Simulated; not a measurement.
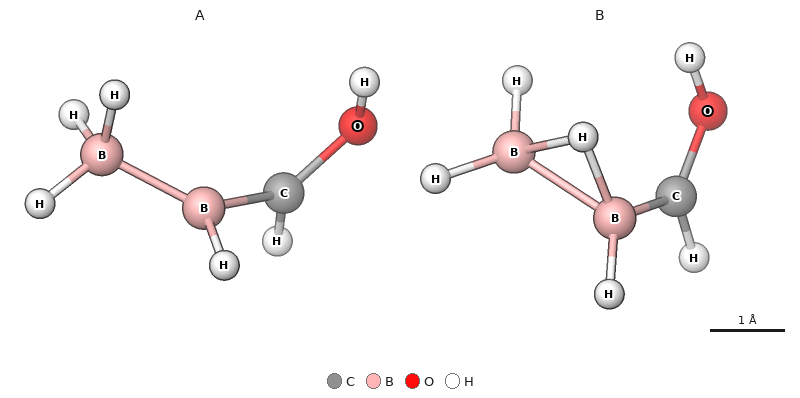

Two geometries of CH₆B₂O, drawn at one scale. One is the start of a relaxation, the other its converged end. Style: ball-and-stick. Shown from a free direction.

Method: RKS PBE-D4/def2-SVP. Set-up: force threshold 0.03 eV/Å; at most 250 steps.

Which one is relaxed?

Answer. Structure B is the relaxed one. Over 12 accepted moves (13 points after the start) the energy falls by 231.2 kJ/mol. The largest force component goes from 4.1 to 0.025 eV/Å. The line search rejected the trial step at point 11 of the run, counted from 0. The largest moves after the best rigid fit, 1.09 Å, are those of H atoms. By element the largest moves are H 1.09 Å, O 0.71 Å, B 0.35 Å, C 0.33 Å. Some distances before and after: B–H 2.154 → 1.333 Å, B–H 1.150 → 1.421 Å, B–C 1.681 → 1.490 Å, B–B 1.560 → 1.687 Å. Among the angles between lasting bonds that change: B–B–H 104.3° → 49.9°, C–B–B 124.8° → 98.0°, H–B–H 109.8° → 120.2°. Cost: 19 s on 2 threads of Arm Neoverse V1, on a shared host.
